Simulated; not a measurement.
## 4-layer 2H-VS2 (2H stacking) in a perpendicular field

What dipole does a perpendicular field induce in the 4-layer 2H-VS2 (2H stacking)? A positive field points along +c.

Method: plane-wave DFT, PBE-D3(BJ), built-in PAW.

## 1. The starting structure

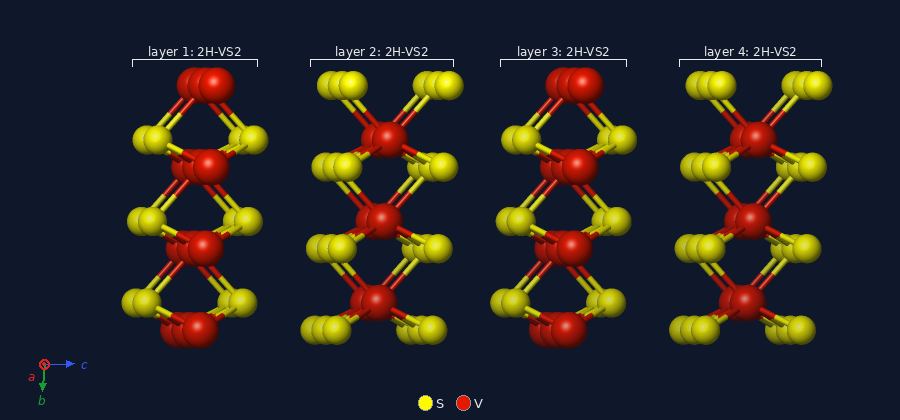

The cell as given, from the side, with the c axis across the page (sulfur yellow, vanadium red). 2×3×1 cells are drawn. Bonds to atoms that aren't drawn are left out. Some periodic images of atoms are drawn too.

The cell holds 12 atoms: 8 S and 4 V. Its edges and angles: a = 3.170 Å, b = 3.170 Å, c = 74.994 Å, α = 90.0°, β = 90.0°, γ = 120.0°. Regions: layer 1: 2H-VS2, 3 atoms (2 S and 1 V); layer 2: 2H-VS2, 3 atoms (2 S and 1 V); layer 3: 2H-VS2, 3 atoms (2 S and 1 V); layer 4: 2H-VS2, 3 atoms (2 S and 1 V). Vacuum lies along c.

## 2. Relaxation

The starting cell is a guess, so the in-plane lattice and the atoms are relaxed first, with the slab cut off from its images along the normal.

input.yaml

```yaml
crystal:
  lattice:
    - [3.17, 0.0, 0.0]
    - [-1.585, 2.74530053, 0.0]
    - [0.0, 0.0, 74.9939694754]
  atoms:
    - { symbol: S, position: [0.3333333333, 0.6666666667, 0.3533617461] }
    - { symbol: V, position: [0.0, 0.0, 0.3750201034], spin: 1.0 }
    - { symbol: S, position: [0.3333333333, 0.6666666667, 0.3966784606] }
    - { symbol: S, position: [0.0, 0.0, 0.4366816772] }
    - { symbol: V, position: [0.3333333333, 0.6666666667, 0.4583400345], spin: 1.0 }
    - { symbol: S, position: [0.0, 0.0, 0.4799983917] }
    - { symbol: S, position: [0.3333333333, 0.6666666667, 0.5200016083] }
    - { symbol: V, position: [0.0, 0.0, 0.5416599655], spin: 1.0 }
    - { symbol: S, position: [0.3333333333, 0.6666666667, 0.5633183228] }
    - { symbol: S, position: [0.0, 0.0, 0.6033215394] }
    - { symbol: V, position: [0.3333333333, 0.6666666667, 0.6249798966], spin: 1.0 }
    - { symbol: S, position: [0.0, 0.0, 0.6466382539] }
  periodic: [true, true, false]
magnetization:
  spin_polarized: true
kpoints:
  mp_grid: { grid: [12, 12, 1] }
hamiltonian:
  xc: pbe
  dispersion: d3bj
scf:
  occupations: { method: fermi_dirac, width: 0.05 }
  convergence: { dr2_threshold: 1.0e-09 }
relax:
  f_tol: 0.004
  max_steps: 90
  cell: {}
output:
  write_potential: true
  write_density: true
  volumetric_format: npy
```

The run is started by

```sh
$ dft run input.yaml --threads 4 --pin off --max-ram 12288MiB --backend cpu --events-out ev --progress --plain --runs-dir out
```

Numbers of over 12 decimals in the logs are rounded to 6 here.

The log of the run:

```text
Warning: relax.cell: scf.convergence.dr2_threshold = 1e-9 eV is looser than the 1.17231681382e-10 eV advised for a relaxation that steers and ends on the stress (1e-10 eV for each atom of the cell: 12, times the square of relax.cell.stress_2d_tol = 0.05 N/m over 32.0 Å (the atoms' height at the walk's start and 5 Å past either face), 1.563e-2 GPa, over a crystal's default 0.05). What an SCF threshold leaves in a stress goes as its square root, and in the free energy as the threshold itself, and one threshold admits the most on a small cell: [figures from the program's tests cut] Set scf.convergence.dr2_threshold to 1.17231681382e-10 eV or tighter. [rest of the remark cut]
Engine: dft, aarch64-unknown-linux-gnu
Pseudopotentials: kind: paw
Pseudopotential: S, paw, valence charge 6, recommended cutoff 420 eV (normal), S.paw
Pseudopotential: V, paw, valence charge 13, recommended cutoff 420 eV (normal), V.paw
Functional definition: PBE
  parameter kappa = 0.804
  parameter beta = 0.066725
  exchange = pbe_x(kappa = kappa, mu = beta*pi^2/3)
  correlation = pbe_c(beta = beta)
Crystal: 12 atoms, lattice volume = 652.643 Å³
Basis set: ecut = 420 eV, 12731 PW (Γ), exchange–correlation on 48×48×1024 points (8 copies of the dense FFT grid, shifted against one another)
Bands: 64, of which v1, the nominal top of the filled ones, is band 50 counted from 1 (49 counted from 0)
Symmetry: 12 space group operations
Space group: P-3m1 (ITA 164), of the structure as read, at distance tolerance 8.7e-5 Å
Magnetic group: BNS 164.85 (UNI 1315), of the structure as read, at distance tolerance 8.7e-5 Å
k-points: 19 of 144
Non-local potential: S, projectors of the file, l = 0: 2, l = 1: 2, l = 2: 2
Non-local potential: V, projectors of the file, l = 0: 3, l = 1: 2, l = 2: 3, l = 3: 1
PAW form: soft (Blöchl's): semilocal exchange-correlation on the pseudo side does not see the compensation charge
PAW one-centre angular grid: S, 110 points (default); XC on 64 Gauss nodes
PAW one-centre angular grid: V, 590 points (default); XC on 64 Gauss nodes
Initial density: superposition of atomic densities (neutral atoms: chi_scale 0, normalization atom)
Starting moments: Σ|m| = 4 μB on 4 of 12 sites
Initial wavefunctions: pseudopotential atomic-orbital guess
Functional: x = pbe(κ = 0.804, μ = 0.219515), c = pbe(β = 0.066725)
SCF iter   1: F=—  HF=-18883.630609 eV  |F-HF|=—  |Δ(HF+E_count)|=         —  Δρ=2.08e-2 (↑2.08e-2 ↓1.60e-2)  dr2=9.60e0  dr2_m=1.53e-1  M=3.193 μB ∫|m|=3.904 μB  β_m=0.30  ethr=3.10e-3  ⟨swp⟩=10.1  Hψ=14852  notcnv=0
Mixer restart at iter 1: flushing history
preconditioner: auto → LDOS  [metal: Δε(μ)=0.012 eV  Ē_g=7.200 eV  σ=0.050 eV  W_gap=0.06  n_scr=46 (ndim 8)  ℏωp=12.0 eV  f_vac=0.656  D(μ)=5.25/eV (n_scr^D=28)]
spin=Collinear: LDOS preconditioning applied to the charge; magnetization (m = ρ↑ − ρ↓) channel mixes plain (no charge-response kernel on spin).
SCF iter   2: F=—  HF=-18880.333389 eV  |F-HF|=—  |Δ(HF+E_count)|=    3.30e0  Δρ=9.83e-3 (↑9.83e-3 ↓9.02e-3)  dr2=2.18e0  dr2_m=5.12e-2  M=3.307 μB ∫|m|=4.071 μB  β_m=0.40  ethr=3.10e-3  ⟨swp⟩=2.2  Hψ=4241  notcnv=0  defer=146
SCF iter   3: F=—  HF=-18879.751208 eV  |F-HF|=—  |Δ(HF+E_count)|=   5.82e-1  Δρ=3.90e-3 (↑2.98e-3 ↓3.90e-3)  dr2=1.80e-1  dr2_m=1.12e-2  M=3.444 μB ∫|m|=4.244 μB  β_m=0.61  ethr=2.18e-3  ⟨swp⟩=3.8  Hψ=5261  notcnv=0  defer=146
SCF iter   4: F=—  HF=-18879.907437 eV  |F-HF|=—  |Δ(HF+E_count)|=         —  Δρ=1.97e-3 (↑9.78e-4 ↓1.97e-3)  dr2=2.48e-2  dr2_m=1.15e-2  M=3.693 μB ∫|m|=4.616 μB  β_m=0.61  ethr=1.80e-4  ⟨swp⟩=3.4  Hψ=5249  notcnv=0  defer=153
SCF iter   5: F=—  HF=-18879.912983 eV  |F-HF|=—  |Δ(HF+E_count)|=   5.55e-3  Δρ=1.44e-3 (↑1.44e-3 ↓7.72e-4)  dr2=1.57e-2  dr2_m=6.79e-3  M=3.751 μB ∫|m|=4.752 μB  β_m=0.79  ethr=2.48e-5  ⟨swp⟩=3.5  Hψ=5486  notcnv=0  defer=151
SCF iter   6: F=—  HF=-18879.917733 eV  |F-HF|=—  |Δ(HF+E_count)|=   4.75e-3  Δρ=8.56e-4 (↑6.10e-4 ↓8.56e-4)  dr2=8.44e-2  dr2_m=1.24e-3  M=3.771 μB ∫|m|=4.827 μB  β_m=0.52  ethr=1.57e-5  ⟨swp⟩=3.3  Hψ=4771  notcnv=0  defer=147  recentre
SCF iter   7: F=—  HF=-18879.913545 eV  |F-HF|=—  |Δ(HF+E_count)|=   4.19e-3  Δρ=5.65e-4 (↑3.84e-4 ↓5.65e-4)  dr2=1.61e-2  dr2_m=9.25e-4  M=3.783 μB ∫|m|=4.858 μB  β_m=0.47  ethr=1.57e-5  ⟨swp⟩=2.8  Hψ=4205  notcnv=0  defer=140
SCF iter   8: F=—  HF=-18879.912923 eV  |F-HF|=—  |Δ(HF+E_count)|=   6.22e-4  Δρ=1.33e-4 (↑7.11e-5 ↓1.33e-4)  dr2=2.83e-4  dr2_m=3.34e-5  M=3.799 μB ∫|m|=4.920 μB  β_m=0.73  ethr=1.57e-5  ⟨swp⟩=2.2  Hψ=3131  notcnv=0  defer=133
SCF iter   9: F=—  HF=-18879.913166 eV  |F-HF|=—  |Δ(HF+E_count)|=   2.43e-4  Δρ=8.57e-5 (↑8.57e-5 ↓5.98e-5)  dr2=1.79e-4  dr2_m=2.01e-5  M=3.795 μB ∫|m|=4.927 μB  β_m=0.62  ethr=2.83e-7  ⟨swp⟩=3.4  Hψ=5189  notcnv=0  defer=131
SCF iter  10: F=—  HF=-18879.913163 eV  |F-HF|=—  |Δ(HF+E_count)|=   2.31e-6  Δρ=6.29e-5 (↑6.29e-5 ↓3.64e-5)  dr2=5.47e-5  dr2_m=1.18e-5  M=3.796 μB ∫|m|=4.933 μB  β_m=0.70  ethr=1.79e-7  ⟨swp⟩=2.5  Hψ=3408  notcnv=0  defer=131
SCF iter  11: F=—  HF=-18879.913167 eV  |F-HF|=—  |Δ(HF+E_count)|=   3.29e-6  Δρ=2.51e-5 (↑2.51e-5 ↓1.78e-5)  dr2=6.87e-6  dr2_m=1.99e-6  M=3.798 μB ∫|m|=4.940 μB  β_m=0.61  ethr=5.47e-8  ⟨swp⟩=2.9  Hψ=4045  notcnv=0  defer=131
SCF iter  12: F=—  HF=-18879.913167 eV  |F-HF|=—  |Δ(HF+E_count)|=         —  Δρ=6.33e-6 (↑6.33e-6 ↓4.94e-6)  dr2=8.45e-7  dr2_m=1.64e-7  M=3.799 μB ∫|m|=4.944 μB  β_m=0.61  ethr=6.87e-9  ⟨swp⟩=3.1  Hψ=4698  notcnv=0  defer=131
SCF iter  13: F=—  HF=-18879.913168 eV  |F-HF|=—  |Δ(HF+E_count)|=   1.82e-7  Δρ=3.32e-6 (↑3.32e-6 ↓2.33e-6)  dr2=8.44e-8  dr2_m=3.95e-8  M=3.799 μB ∫|m|=4.945 μB  β_m=0.63  ethr=8.45e-10  ⟨swp⟩=2.9  Hψ=4497  notcnv=0  defer=131
SCF iter  14: F=—  HF=-18879.913168 eV  |F-HF|=—  |Δ(HF+E_count)|=   1.89e-8  Δρ=1.32e-6 (↑1.32e-6 ↓1.21e-6)  dr2=6.18e-8  dr2_m=7.87e-9  M=3.799 μB ∫|m|=4.945 μB  β_m=0.63  ethr=8.44e-11  ⟨swp⟩=3.1  Hψ=4990  notcnv=0  defer=131
SCF iter  15: F=—  HF=-18879.913168 eV  |F-HF|=—  |Δ(HF+E_count)|=   5.49e-9  Δρ=4.34e-7 (↑3.78e-7 ↓4.34e-7)  dr2=1.25e-8  dr2_m=4.99e-10  M=3.799 μB ∫|m|=4.945 μB  β_m=0.53  ethr=6.18e-11  ⟨swp⟩=2.5  Hψ=3825  notcnv=0  defer=131
SCF iter  16: F=—  HF=-18879.913168 eV  |F-HF|=—  |Δ(HF+E_count)|=   2.02e-9  Δρ=2.24e-7 (↑2.18e-7 ↓2.24e-7)  dr2=9.81e-10  dr2_m=2.18e-10  M=3.799 μB ∫|m|=4.945 μB  β_m=0.77  ethr=1.25e-11  ⟨swp⟩=2.7  Hψ=4086  notcnv=0  defer=131
[...]
preconditioner: auto → LDOS  [metal: Δε(μ)=0.014 eV  Ē_g=7.099 eV  σ=0.050 eV  W_gap=0.07  n_scr=42 (ndim 8)  ℏωp=12.1 eV  f_vac=0.679  D(μ)=5.13/eV (n_scr^D=28)]
spin=Collinear: LDOS preconditioning applied to the charge; magnetization (m = ρ↑ − ρ↓) channel mixes plain (no charge-response kernel on spin).
SCF iter   2: F=—  HF=-18881.202545 eV  |F-HF|=—  |Δ(HF+E_count)|=   1.98e-5  Δρ=4.52e-6 (↑4.52e-6 ↓3.44e-6)  dr2=3.22e-7  dr2_m=5.11e-9  M=3.142 μB ∫|m|=3.718 μB  β_m=0.58  ethr=1.04e-9  ⟨swp⟩=3.4  Hψ=6022  notcnv=0
SCF iter   3: F=—  HF=-18881.202545 eV  |F-HF|=—  |Δ(HF+E_count)|=   8.37e-8  Δρ=1.07e-6 (↑1.03e-6 ↓1.07e-6)  dr2=1.52e-8  dr2_m=9.24e-10  M=3.142 μB ∫|m|=3.718 μB  β_m=0.57  ethr=3.22e-10  ⟨swp⟩=3.1  Hψ=4168  notcnv=0
SCF iter   4: F=—  HF=-18881.202545 eV  |F-HF|=—  |Δ(HF+E_count)|=   2.07e-7  Δρ=4.90e-7 (↑4.10e-7 ↓4.90e-7)  dr2=1.47e-9  dr2_m=3.55e-10  M=3.142 μB ∫|m|=3.718 μB  β_m=0.63  ethr=1.52e-11  ⟨swp⟩=3.4  Hψ=5568  notcnv=0
SCF iter   5: F=—  HF=-18881.202545 eV  |F-HF|=—  |Δ(HF+E_count)|=   1.23e-7  Δρ=2.34e-7 (↑1.68e-7 ↓2.34e-7)  dr2=3.37e-10  dr2_m=1.30e-10  M=3.142 μB ∫|m|=3.718 μB  β_m=0.75  ethr=1.47e-12  ⟨swp⟩=2.6  Hψ=4310  notcnv=0
SCF iter   6: F=-18881.202545 eV  HF=-18881.202545 eV  |F-HF|=1.05e-9  |Δ(HF+E_count)|=   2.79e-8  Δρ=1.05e-7 (↑1.05e-7 ↓4.03e-8)  dr2=2.99e-10  dr2_m=1.47e-11  M=3.142 μB ∫|m|=3.718 μB  ethr=1.00e-12  ⟨swp⟩=10.1  Hψ=18157  notcnv=0
SCF 10 converged in 6 iterations: F = -18881.202545 eV  dr2 = 2.99e-10
relax step  10: F+E_penalty+E_count = -18881.20254531 eV  Δ(F+E_penalty+E_count) = +7.192e-4 eV  max|allowed force component| = 3.809e-3 eV/Å  Δτ_max = 0.0000 Å  P = -0.000 N/m  Ω = 638.541 Å³  fix = [c, alpha, beta]  reactions: c -0.000 N/m  stress off target by 1.76e-4 N/m on what of the cell is left free  SCF on the basis re-selected at this cell (its energy is not comparable with the rows above)  (6 SCF iters)
basis re-selected at this cell: Δ(F+E_penalty+E_count) = +7.192e-4 eV, ΔP = +0.011 N/m vs the last step (what re-selecting the basis moved, of the pressure what is left beyond the Pulay correction that the steps carried, after the strain that the cell walked since its last selection, with what the two solves' SCF thresholds leave and, on support functions, any second-order correction that the steps lacked; it is no m [...]
WARN: The output density's exchange-correlation potential varies sharply where the density is thin. Do not read a vacuum level from v_tot or v_xc, or from such a field of the output density. On a cell that repeats whose density bears no net charge and no dipole along the vacuum's axis use v_es (v_loc + v_h of the components); under efield.dipole_correction with no amplitude use v_es + v_field, which holds any externa [...]
an SCF from ferrimagnetic starting moments (0.00, -1.00, 0.00, 0.00, 1.00, 0.00, 0.00, 1.00, 0.00, 0.00, 1.00, 0.00 Bohr magnetons, atom by atom) was not made, so that it is not known whether that order lies lower: the deck asks for what bars it, or types moments that do (magnetization.spin_polarized, in the input reference, names some of the keys), or the run goes by scf.lower_state_search: light, the default, which as a rule tries one only behind a close that has lost an order of both signs, or on which an open d or half-filled 4f shell of a PAW file has lost a moment that was set nearer to Hund's than to what is left; [rest of the remark cut]
SCF converged after 6 iterations
Magnetization: 3.1424 μB (51.5712 up, 48.4288 down)
Absolute magnetization: 3.7189 μB (∫|ρ↑−ρ↓|, with the PAW one-centre terms)
Spin contamination: 0.0723 ħ² per cell (⟨S²⟩ above its minimum at these occupations)
Per-site moments (μB) at R_I (Å): [(-0.019801, 0.969801), (0.674384, 0.963926), (-0.025149, 0.963926), (-0.024473, 0.965571), (0.620869, 0.964764), (-0.025158, 0.964764), (-0.025158, 0.964764), (0.620869, 0.964764), (-0.024473, 0.965571), (-0.025149, 0.963926), (0.674384, 0.963926), (-0.019801, 0.969801)]
Free energy (F): -18881.202545 eV
Harris-Foulkes:  -18881.202545 eV  (|F-HF|=1.05e-9)
Internal energy: -18881.159619 eV  (E = F + TS)
E sigma→0 (E₀):  -18881.181082 eV
Entropy (-TS):   -0.042927 eV (-3.577 meV/atom)
Fermi energy:    -5.990462 eV
--- Per-component energies (eV) ---
  E_band       = -2372.779564
  E_kinetic    = 2208.190271
  E_local      = -1189842.516515  (includes V_loc(G=0)·N_el)
  E_nonlocal   = 41.536676
  E_hartree    = 593707.004558
  E_xc         = -1302.938862
  E_vxc        = -1366.837662  (∫ρ·V_xc dr)
  E_paw        = -9251.222981  (= ΣΔE_a)
  E_vpaw       = -827.150297  (= ΣTr[D̂ρ^β])
  E_aug_tail   = 0.001076  (compensation charges beyond the density's cutoff)
  E_ewald      = 585563.459621
  E_disp       = -4.673464  (pairwise vdW)
  E_smearing   = -0.042927  (= −TS)
  E_closure    = 0.000000  (closes the sum)
  Σ components = -18881.202545   (vs F -18881.202545, Δ=0.00e0)
--- Forces (eV/Å), atoms counted from 1 ---
  atom   1  S     -0.00000000    -0.00000000     0.00134745
  atom   2  V      0.00000000     0.00000000    -0.00015522
  atom   3  S      0.00000000    -0.00000000    -0.00135879
  atom   4  S      0.00000000     0.00000000     0.00333756
  atom   5  V     -0.00000000    -0.00000000     0.00027872
  atom   6  S      0.00000000     0.00000000    -0.00380869
  atom   7  S      0.00000000    -0.00000000     0.00380869
  atom   8  V     -0.00000000     0.00000000    -0.00027872
  atom   9  S      0.00000000    -0.00000000    -0.00333756
  atom  10  S     -0.00000000     0.00000000     0.00135879
  atom  11  V     -0.00000000    -0.00000000     0.00015522
  atom  12  S      0.00000000     0.00000000    -0.00134745
  max |Σ_I F_I| component: 1.62e-17 eV/Å
--- 2D stress c σ (N/m, compression-positive) ---
       -0.000176       0.000000       0.000000
        0.000000      -0.000176       0.000000
        0.000000       0.000000       0.000000
  P = ½ c Tr σ = -0.0002 N/m
--- Band table (eV; the first three rows and the last of 38) ---
  k-point 0 ↑: bands = [... 46 lower, -7.0146, -6.4845, -6.0913, -5.5824, -5.3932, -5.2918, -3.3974, -3.3974, ... 10 higher]
  k-point 1 ↑: bands = [... 46 lower, -6.8284, -6.3883, -6.1033, -5.6638, -5.5312, -5.4640, -3.5430, -3.5412, ... 10 higher]
  k-point 2 ↑: bands = [... 46 lower, -6.8066, -6.4302, -6.1989, -6.0001, -5.9525, -5.9391, -4.0334, -3.9860, ... 10 higher]
  k-point 18 ↓: bands = [... 46 lower, -7.4035, -7.4035, -5.3339, -5.2823, -5.2263, -5.2039, -4.1204, -4.1204, ... 10 higher]
  the weakly bound empty levels are not read free of the cell's end (no_gap_told)
--- Relaxed structure (9 steps of the walk, 8 accepted, 1 SCFs on fresh bases) ---
  F+E_penalty+E_count = -18881.20254531 eV   max|allowed force component| = 3.809e-3 eV/Å   (the final SCF, on the basis selected at the relaxed cell)
  cell:  # Å, volume = 638.5410 Å³
    - [3.135566, 0.0, 0.0]
    - [-1.567783, 2.715479, 0.0]
    - [0.0, 0.0, 74.9939694754]
  atoms:
    - { symbol: S, position: [0.333333, 0.666667, 0.363625] }
    - { symbol: V, position: [9.251858539620051e-18, -5.0885221963063393e-17, 0.383627] }
    - { symbol: S, position: [0.333333, 0.666667, 0.403330] }
    - { symbol: S, position: [9.251858539619974e-18, -5.08852219630634e-17, 0.441480] }
    - { symbol: V, position: [0.333333, 0.666667, 0.461267] }
    - { symbol: S, position: [9.251858539620026e-18, -5.0885221963063393e-17, 0.481013] }
    - { symbol: S, position: [0.333333, 0.666667, 0.518987] }
    - { symbol: V, position: [9.251858539620032e-18, -5.0885221963063393e-17, 0.538733] }
    - { symbol: S, position: [0.333333, 0.666667, 0.558520] }
    - { symbol: S, position: [9.251858539620094e-18, -5.0885221963063393e-17, 0.596670] }
    - { symbol: V, position: [0.333333, 0.666667, 0.616373] }
    - { symbol: S, position: [9.251858539620039e-18, -5.0885221963063393e-17, 0.636375] }
```

Run time: 6.5 min. Hardware: 4 threads of Arm Neoverse V1, shared host; peak memory 2.2 GiB; 26 min of CPU time.

Step by step:

```csv
step,energy less that of the first step (eV),largest force component (eV/Å),volume (Å³)
1,0.0000,1.9584,652.64
2,-0.9492,0.5136,670.26
3,-1.2205,0.0923,640.60
4,-1.2596,0.0710,636.27
5,-1.2802,0.1506,636.31
6,-1.2798,0.0950,639.45
7,-1.2896,0.0142,638.38
8,-1.2900,0.0023,638.49
9,-1.2901,0.0039,638.54
10*,-1.2894,0.0038,638.54
```

Relaxation steps marked * repeat the geometry before them on a plane-wave basis chosen anew for their cell, so energy and pressure can jump there. Relaxation step 6 was tried and not accepted.

Forces are held to the 12 operations that the run works with; a distortion that breaks them can't arise in this run.

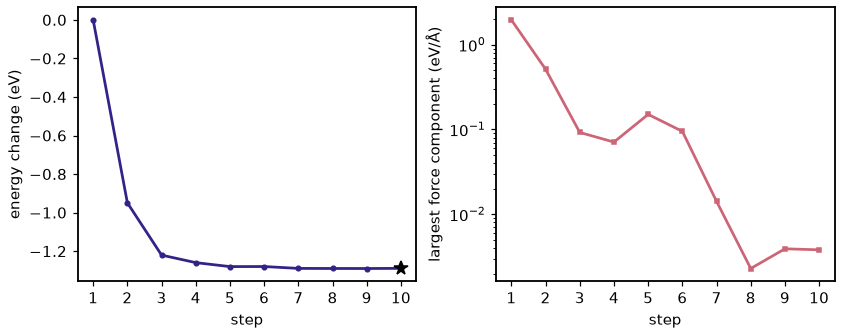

Energy and largest force along the relaxation. Stars mark steps on a basis chosen anew.

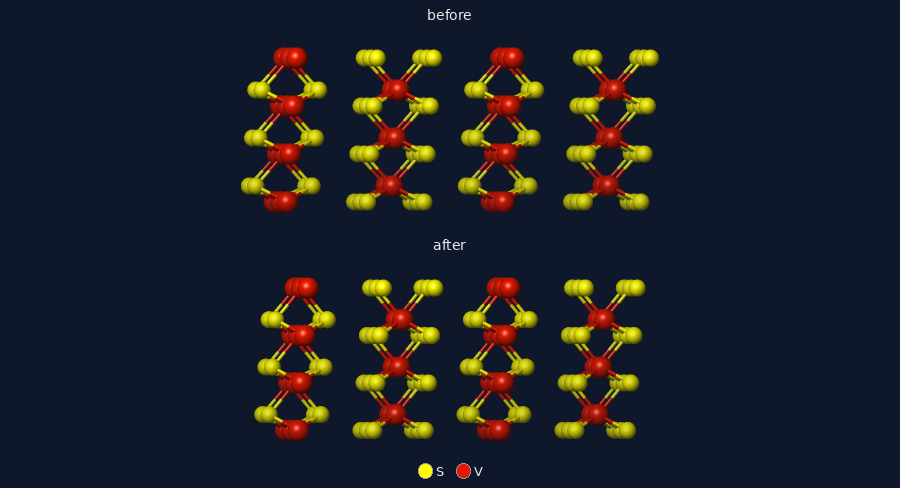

The structure before and after the relaxation, drawn at the same scale. Bonds to atoms that aren't drawn are left out.

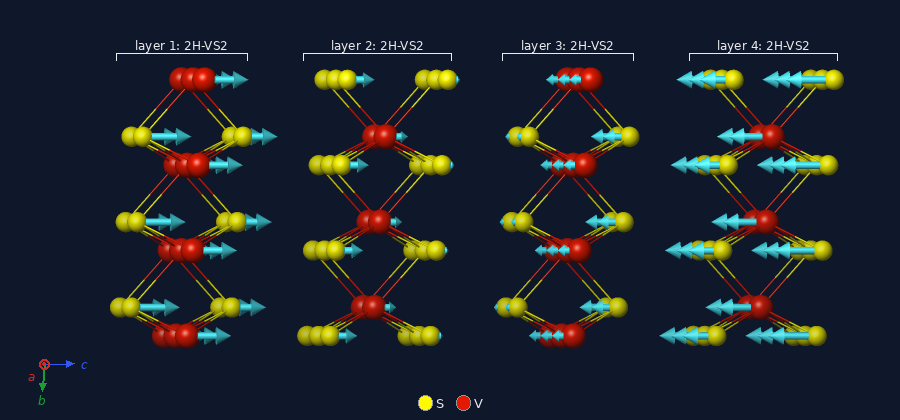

Displacements in the relaxation, exaggerated, measured against the changing cell; the longest in the cell stands for 0.77 Å. Bonds to atoms that aren't drawn are left out. 2×3×1 cells are drawn. Some periodic images of atoms are drawn too.

```
cell as run  before  after  change
      a (Å)   3.170  3.136  -1.1 %
      b (Å)   3.170  3.136  -1.1 %
```

The atoms that moved most (Å, along periodic axes as changes of fractional coordinates times the final cell, across vacuum about the mean position):

```
atom     dx     dy      dz  length
 S12  0.000  0.000  -0.770   0.770
  S1  0.000  0.000   0.770   0.770
 V11  0.000  0.000  -0.645   0.645
  V2  0.000  0.000   0.645   0.645
 S10  0.000  0.000  -0.499   0.499
  S3  0.000  0.000   0.499   0.499
  S4  0.000  0.000   0.360   0.360
  S9  0.000  0.000  -0.360   0.360
```

The relaxed structure:

```cif
data_structure
_symmetry_space_group_name_H-M 'P 1'
_symmetry_Int_Tables_number 1
_cell_length_a 3.1356
_cell_length_b 3.1356
_cell_length_c 74.9940
_cell_angle_alpha 90.000
_cell_angle_beta 90.000
_cell_angle_gamma 120.000
_cell_volume 638.54
loop_
_atom_site_label
_atom_site_type_symbol
_atom_site_fract_x
_atom_site_fract_y
_atom_site_fract_z
_atom_site_occupancy
S1 S 0.33333 0.66667 0.36362 1
V2 V 0.00000 0.00000 0.38363 1
S3 S 0.33333 0.66667 0.40333 1
S4 S 0.00000 0.00000 0.44148 1
V5 V 0.33333 0.66667 0.46127 1
S6 S 0.00000 0.00000 0.48101 1
S7 S 0.33333 0.66667 0.51899 1
V8 V 0.00000 0.00000 0.53873 1
S9 S 0.33333 0.66667 0.55852 1
S10 S 0.00000 0.00000 0.59667 1
V11 V 0.33333 0.66667 0.61637 1
S12 S 0.00000 0.00000 0.63638 1
```

This step gave:

```yaml
energy_at_zero_smearing: -18881.1811 eV
total_moment: 3.142 μB
```

(Part 1 of 3 ends here.)

[Logs are printed without paths, hosts, clocks, repeated set-up lines and the standing remarks that a program may print on its own settings, such as how far it seeks lower states.]

[Hosts, paths, dates, database ids (printed as entryN), source tags and the programs' standing remarks are cut or masked in the printed files.]

[Maps of the electrostatic potential energy from the program leave out the sawtooth potential of an applied field or a dipole correction, so their vacuum need not be flat; planar profiles and work functions include it.]
